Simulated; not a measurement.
# BSi2H7SO: nudged elastic band

- system: BSi2H7SO
- method: RKS PBE0-D4/6-31G

It belongs to a series of runs on one base structure; here: band between the two ends. Figures and captions count atoms from 1; the log counts them from 0 in places.

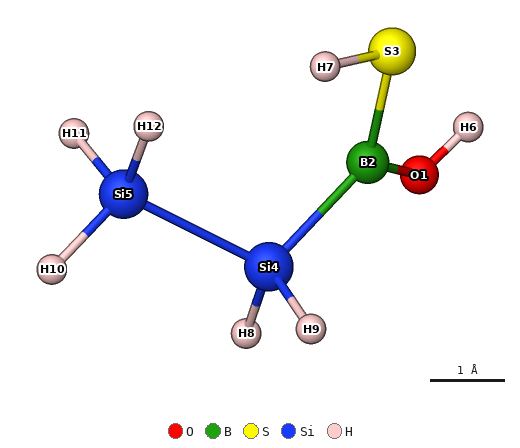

**Figure 1.** The input geometry (ball-and-stick view, seen at a tilt; atoms are numbered from 1 in the order of the input). Bond lengths as drawn: B–O 1.37 Å, B–S 1.86 Å, B–Si 2.02 Å, H–O 0.97 Å, H–S 1.37 Å, H–Si 1.50 to 1.51 Å and Si–Si 2.36 Å.

Input file
```yaml
crystal:
  periodic: [false, false, false]
  atoms:
    - { symbol: O, position_ang: [-2.379526, 0.705992, -1.210138] }
    - { symbol: B, position_ang: [-1.110672, 0.822286, -0.710936] }
    - { symbol: S, position_ang: [-0.559065, 2.467588, -0.044421] }
    - { symbol: Si, position_ang: [0.079522, -0.813199, -0.746544] }
    - { symbol: Si, position_ang: [1.282054, -1.010169, 1.271528] }
    - { symbol: H, position_ang: [-2.989603, 1.463714, -1.222553] }
    - { symbol: H, position_ang: [0.703281, 2.13295, 0.370288] }
    - { symbol: H, position_ang: [-0.713507, -2.063734, -1.008408] }
    - { symbol: H, position_ang: [1.090297, -0.666654, -1.858254] }
    - { symbol: H, position_ang: [2.269368, -2.143596, 1.234528] }
    - { symbol: H, position_ang: [0.355232, -1.215529, 2.438233] }
    - { symbol: H, position_ang: [2.049521, 0.265251, 1.520677] }
basis:
  gaussian: { orbitals: "6-31G" }
hamiltonian:
  xc: pbe0
  dispersion: d4
neb:
  order_check: false
  images: 5
  f_tol: 0.05
  max_iterations: 36
  initial_path: idpp
  final_atoms:
    - { symbol: O, position_ang: [-0.37512519, 2.12105698, -0.00369324] }
    - { symbol: B, position_ang: [-0.88803613, 0.99187673, -0.58724978] }
    - { symbol: S, position_ang: [-2.63395411, 1.0200818, -1.21772967] }
    - { symbol: Si, position_ang: [0.3266176, -0.62162111, -0.67956733] }
    - { symbol: Si, position_ang: [1.40836605, -0.94150499, 1.38694309] }
    - { symbol: H, position_ang: [-0.9022464, 2.93515132, 0.07111725] }
    - { symbol: H, position_ang: [-2.71953648, -0.26206387, -1.68909497] }
    - { symbol: H, position_ang: [-0.45144812, -1.85807044, -1.059052] }
    - { symbol: H, position_ang: [1.37057937, -0.41473145, -1.74863973] }
    - { symbol: H, position_ang: [2.24019514, -2.19616721, 1.38130395] }
    - { symbol: H, position_ang: [0.39521262, -1.0550277, 2.49400043] }
    - { symbol: H, position_ang: [2.30627764, 0.22591995, 1.685662] }
```

Hardware: 1 thread of Arm Neoverse N1, 16 GiB of memory available, shared host.

Launch command:
```bash
dft run input.yaml --threads 1 --pin off --max-ram 2048MiB --backend cpu --events-out ev --progress --plain --runs-dir out
```

Output
```
Engine: dft, aarch64-unknown-linux-gnu
Functional definition: PBE0
  parameter a = 0.25
  parameter kappa = 0.804
  parameter beta = 0.06672455060314922
  exchange = (1 - a)*pbe_x(kappa = kappa, mu = beta*pi^2/3) + a*exact_x
  correlation = pbe_c(beta = beta)
905 factors; integrals over basis functions are off by at most 1.7e-4 eV
mean field evaluation 1: about -29408.3530 eV, gradient 4.0e1 eV
mean field evaluation 2: about -29402.6940 eV, gradient 6.8e1 eV
mean field evaluation 4: about -29411.3621 eV, gradient 1.6e0 eV
mean field evaluation 8: about -29411.4353 eV, gradient 7.6e-2 eV
mean field evaluation 16: about -29411.4353 eV, gradient 8.5e-6 eV
mean field -29411.43532022 eV, -1080.8503122313 hartree, gradient 8.5e-6 eV, S^2 0.000000; 0 other end points of the search recorded, 0 dependent functions left out
the calculation of the forces begins
reference -29411.43535204 eV, -1080.8503134007 hartree; 32, 32 occupied and 39, 39 virtual orbitals, 905 factors
904 factors; integrals over basis functions are off by at most 2.2e-4 eV
mean field -29411.46159315 eV, -1080.8512777437 hartree, gradient 2.5e-5 eV, S^2 0.000000; 0 other end points of the search recorded, 0 dependent functions left out
[... from here on the field's lines of each further geometry are left out, up to the last ...]
NEB iter   1: max|band force component| = 1.398e0 eV/Å  barrier→ = 0.2329 eV  barrier← = 0.2496 eV  Δτ_max = 0.2000 Å  (173 SCF iters)
NEB iter   2: max|band force component| = 6.107e-1 eV/Å  barrier→ = 0.0635 eV  barrier← = 0.0801 eV  Δτ_max = 0.0961 Å  (139 SCF iters)
NEB iter   3: max|band force component| = 3.192e-1 eV/Å  barrier→ = 0.0056 eV  barrier← = 0.0222 eV  CI = image 4  Δτ_max = 0.0627 Å  (128 SCF iters)
NEB iter   4: max|band force component| = 2.190e-1 eV/Å  barrier→ = 0.0022 eV  barrier← = 0.0189 eV  CI = image 1  Δτ_max = 0.0610 Å  (124 SCF iters)
NEB iter   5: max|band force component| = 9.168e-2 eV/Å  barrier→ = 0.0013 eV  barrier← = 0.0180 eV  CI = image 1  Δτ_max = 0.0214 Å  (129 SCF iters)
NEB iter   6: max|band force component| = 5.904e-2 eV/Å  barrier→ = 0.0012 eV  barrier← = 0.0179 eV  CI = image 1  Δτ_max = 0.0328 Å  (110 SCF iters)
the calculation of the forces begins
reference -29411.45470452 eV, -1080.8510245911 hartree; 32, 32 occupied and 39, 39 virtual orbitals, 904 factors
905 factors; integrals over basis functions are off by at most 1.7e-4 eV
mean field -29411.43910149 eV, -1080.8504511903 hartree, gradient 1.2e-5 eV, S^2 0.000000; 1 other end points of the search recorded, 0 dependent functions left out
the calculation of the forces begins
reference -29411.43913347 eV, -1080.8504523654 hartree; 32, 32 occupied and 39, 39 virtual orbitals, 905 factors
NEB iter   7: max|band force component| = 4.186e-2 eV/Å  barrier→ = 0.0011 eV  barrier← = 0.0178 eV  CI = image 1  Δτ_max = 0.0000 Å  (247 SCF iters)
```

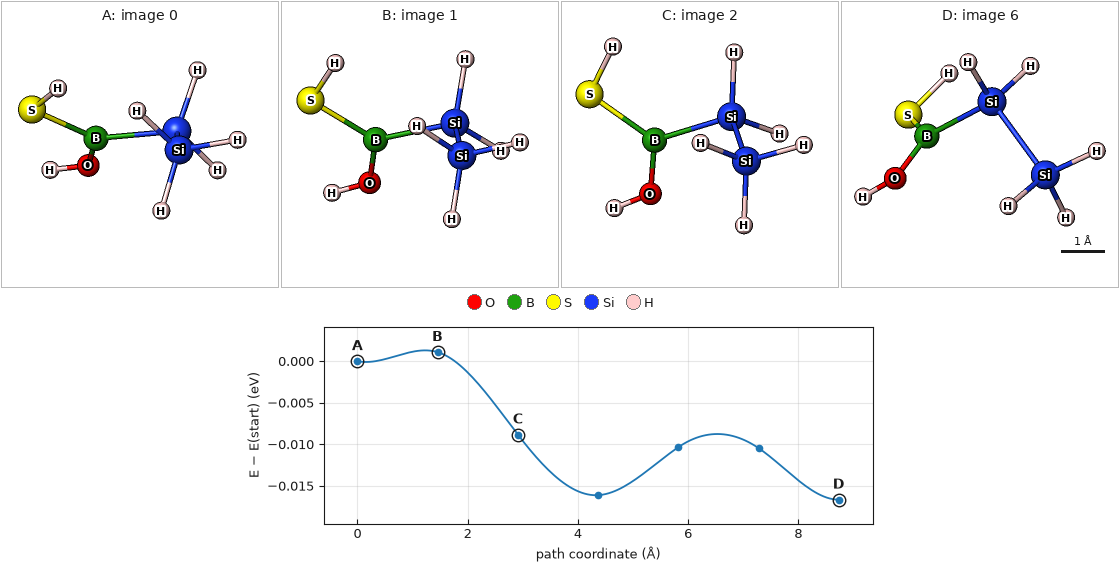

**Figure 2.** Images of the last band (counted from 0; ball-and-stick, seen at an oblique angle) above the energy along the path; the line is a cubic interpolation that uses the forces. The highest image is number 1, 0.001 eV above the start and 0.018 eV above the end (the climbing image); the end lies 0.017 eV below the start. The path is 8.73 Å long. The band converged in 7 iterations.

```
Total energy: -29411.70193422 eV, -1080.8601101149 hartree
Atom 0 at    -2.443181     0.629618    -0.632782 Å, force    -0.000574     0.002758    -0.000930 eV/Å
Atom 1 at    -1.091782     0.845722    -0.653038 Å, force    -0.001021    -0.009671     0.006605 eV/Å
Atom 2 at    -0.460839     2.590422    -0.535091 Å, force    -0.001594     0.005406    -0.002499 eV/Å
Atom 3 at     0.132364    -0.757190    -0.757110 Å, force    -0.000691    -0.001801    -0.007528 eV/Å
Atom 4 at     1.197013    -1.093988     1.322159 Å, force     0.000751    -0.000864     0.003096 eV/Å
Atom 5 at    -3.071962     1.368757    -0.563796 Å, force     0.000804    -0.000814     0.001652 eV/Å
Atom 6 at     0.885890     2.347357    -0.587720 Å, force     0.002319     0.000763    -0.000060 eV/Å
Atom 7 at    -0.611424    -2.001717    -1.155335 Å, force    -0.000656     0.001651    -0.001535 eV/Å
Atom 8 at     1.219914    -0.511631    -1.775199 Å, force     0.000679    -0.000200     0.003516 eV/Å
Atom 9 at     2.146642    -2.259574     1.267078 Å, force    -0.000006     0.000065     0.000866 eV/Å
Atom 10 at     0.190526    -1.348302     2.410466 Å, force    -0.001646     0.001771    -0.002996 eV/Å
Atom 11 at     1.983740     0.135426     1.694368 Å, force     0.001633     0.000935    -0.000188 eV/Å
Dipole moment:    -0.061808     0.123243    -0.015301 e Å
this run last wrote the band of iteration 7 to [file]
```

The last band as extended XYZ (Å, eV, eV/Å)
```
12
Properties=species:S:1:pos:R:3:forces:R:3 image=0 energy=-29411.70300
O    -2.3795    0.7060   -1.2101   -0.0011  -0.0046  -0.0036
B    -1.1107    0.8223   -0.7109    0.0016  -0.0062   0.0092
S    -0.5591    2.4676   -0.0444    0.0035   0.0053  -0.0043
Si    0.0795   -0.8132   -0.7465   -0.0006   0.0037  -0.0030
Si    1.2821   -1.0102    1.2715   -0.0016   0.0019   0.0006
H    -2.9896    1.4637   -1.2226   -0.0023   0.0036   0.0018
H     0.7033    2.1330    0.3703   -0.0026  -0.0020   0.0009
H    -0.7135   -2.0637   -1.0084   -0.0002   0.0013  -0.0006
H     1.0903   -0.6667   -1.8583    0.0025  -0.0023   0.0004
H     2.2694   -2.1436    1.2345    0.0006   0.0007  -0.0010
H     0.3552   -1.2155    2.4382    0.0004   0.0005  -0.0016
H     2.0495    0.2653    1.5207   -0.0001  -0.0020   0.0013
12
Properties=species:S:1:pos:R:3:forces:R:3 image=1 energy=-29411.70190
O    -2.4432    0.6296   -0.6328   -0.0006   0.0028  -0.0009
B    -1.0918    0.8457   -0.6530   -0.0010  -0.0097   0.0066
S    -0.4608    2.5904   -0.5351   -0.0016   0.0054  -0.0025
Si    0.1324   -0.7572   -0.7571   -0.0007  -0.0018  -0.0075
Si    1.1970   -1.0940    1.3222    0.0008  -0.0009   0.0031
H    -3.0720    1.3688   -0.5638    0.0008  -0.0008   0.0017
H     0.8859    2.3474   -0.5877    0.0023   0.0008  -0.0001
H    -0.6114   -2.0017   -1.1553   -0.0007   0.0017  -0.0015
H     1.2199   -0.5116   -1.7752    0.0007  -0.0002   0.0035
H     2.1466   -2.2596    1.2671    0.0000   0.0001   0.0009
H     0.1905   -1.3483    2.4105   -0.0016   0.0018  -0.0030
H     1.9837    0.1354    1.6944    0.0016   0.0009  -0.0002
12
Properties=species:S:1:pos:R:3:forces:R:3 image=2 energy=-29411.71182
O    -2.2721    0.6802   -0.0850   -0.0120  -0.0086   0.0103
B    -1.0255    0.8966   -0.6081    0.0102  -0.0094  -0.0006
S    -0.5416    2.6196   -1.1034   -0.0009   0.0052  -0.0049
Si    0.2176   -0.6901   -0.7312   -0.0093   0.0043  -0.0026
Si    1.1088   -1.1795    1.3972   -0.0007  -0.0032   0.0017
H    -2.9124    1.4045    0.0200    0.0056   0.0077  -0.0003
H     0.7215    2.3677   -1.5676   -0.0003   0.0026  -0.0051
H    -0.5074   -1.9055   -1.2447    0.0010   0.0014  -0.0019
H     1.3612   -0.4000   -1.6725    0.0063   0.0011   0.0047
H     2.0263   -2.3707    1.3387    0.0029   0.0005   0.0019
H     0.0060   -1.4736    2.3761   -0.0019  -0.0013  -0.0028
H     1.8946   -0.0043    1.9146   -0.0008  -0.0004  -0.0004
12
Properties=species:S:1:pos:R:3:forces:R:3 image=3 energy=-29411.71911
O    -1.9215    0.8976    0.3705   -0.0062   0.0053   0.0034
B    -0.9309    0.9584   -0.5746    0.0074  -0.0147   0.0017
S    -0.8004    2.4667   -1.6479    0.0018   0.0059  -0.0046
Si    0.3201   -0.6255   -0.6842   -0.0132  -0.0003   0.0011
Si    1.0273   -1.2435    1.4748    0.0021   0.0019   0.0012
H    -2.5624    1.6207    0.4817    0.0014   0.0005  -0.0017
H     0.2834    2.1051   -2.4017   -0.0006   0.0031  -0.0008
H    -0.3939   -1.7958   -1.3132   -0.0009   0.0018  -0.0008
H     1.5087   -0.3121   -1.5598    0.0039  -0.0025   0.0037
H     1.9425   -2.4378    1.4339    0.0054   0.0024  -0.0013
H    -0.1624   -1.5830    2.3277   -0.0007  -0.0032  -0.0022
H     1.7665   -0.1059    2.1268   -0.0003  -0.0001   0.0003
12
Properties=species:S:1:pos:R:3:forces:R:3 image=4 energy=-29411.71334
O    -1.4453    1.2682    0.6541   -0.0069   0.0018  -0.0051
B    -0.8288    1.0355   -0.5484   -0.0269   0.0417   0.0091
S    -1.1828    2.1862   -1.9638    0.0167  -0.0199   0.0050
Si    0.4090   -0.5606   -0.6468   -0.0095  -0.0188   0.0091
Si    0.9548   -1.3090    1.5157   -0.0016   0.0143  -0.0078
H    -2.0602    2.0132    0.7727    0.0119  -0.0155   0.0011
H    -0.3826    1.6199   -2.9194    0.0009   0.0013  -0.0027
H    -0.2693   -1.6737   -1.4081   -0.0072  -0.0026  -0.0092
H     1.6514   -0.2140   -1.4308    0.0042  -0.0048   0.0069
H     1.8657   -2.5067    1.4624    0.0097   0.0015   0.0032
H    -0.2883   -1.6967    2.2674    0.0053   0.0058  -0.0170
H     1.6534   -0.2174    2.2790    0.0034  -0.0048   0.0073
12
Properties=species:S:1:pos:R:3:forces:R:3 image=5 energy=-29411.71345
O    -0.9216    1.6620    0.7053   -0.0068   0.0133  -0.0106
B    -0.7359    1.1098   -0.5357    0.0211  -0.0197   0.0128
S    -1.6059    1.8626   -1.9920   -0.0101   0.0069  -0.0088
Si    0.4939   -0.4941   -0.6452   -0.0001   0.0169   0.0036
Si    0.8860   -1.3619    1.5047   -0.0104  -0.0091  -0.0036
H    -1.4939    2.4382    0.8344    0.0041  -0.0040   0.0045
H    -1.1620    1.0199   -2.9753   -0.0033   0.0009  -0.0032
H    -0.0978   -1.5438   -1.5548    0.0034  -0.0044   0.0070
H     1.8026   -0.0838   -1.2768   -0.0008   0.0028   0.0001
H     1.7443   -2.5978    1.4475    0.0002  -0.0021   0.0022
H    -0.4173   -1.7242    2.1623    0.0030  -0.0039   0.0019
H     1.5844   -0.3418    2.3596   -0.0004   0.0023  -0.0059
12
Properties=species:S:1:pos:R:3:forces:R:3 image=6 energy=-29411.71966
O    -0.6206    2.0590   -0.1084   -0.0064   0.0001  -0.0091
B    -0.9977    0.8497   -0.6320    0.0076  -0.0137   0.0014
S    -2.7344    0.6423   -1.2544    0.0000   0.0024  -0.0003
Si    0.3971   -0.6137   -0.6494   -0.0046   0.0071  -0.0019
Si    1.5069   -0.7007    1.4252   -0.0001  -0.0004  -0.0005
H    -1.2393    2.8088   -0.0718    0.0043   0.0030   0.0068
H    -2.6693   -0.6632   -1.6604    0.0018  -0.0012   0.0002
H    -0.2310   -1.9500   -0.9625   -0.0019   0.0021   0.0002
H     1.4107   -0.3406   -1.7327   -0.0017  -0.0002   0.0023
H     2.4795   -1.8484    1.4783    0.0006   0.0013   0.0007
H     0.5130   -0.8756    2.5416   -0.0005  -0.0006  -0.0004
H     2.2621    0.5771    1.6605    0.0010   0.0000   0.0008
```

Key numbers

| quantity | value |
| --- | --- |
| outcome | converged |
| highest image above the start | 0.001 eV |
| highest image above the end | 0.018 eV |
| wall time | 5.4 min |
| peak memory | 0.18 GiB |

Remarks

Whether the highest image is a saddle point, and of what order, was not checked.
